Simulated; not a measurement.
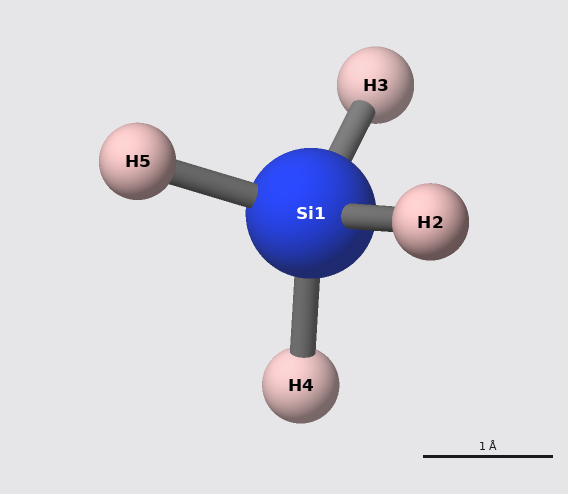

The atoms are numbered. The geometry was computed by an optimisation with PBE0-D4/def2-TZVP.

Describe the coordination of atom 1.

Answer. Si1 has 4 neighbours (H2 at 1.48, H3 at 1.48, H4 at 1.48, H5 at 1.48 Å); the arrangement is tetrahedral.

Timing: the PBE0-D4/def2-TZVP relaxation behind this (5 atoms in its input) took 1.2 s on 4 threads of AMD EPYC 7R13. The host was shared, and the program was a development build.
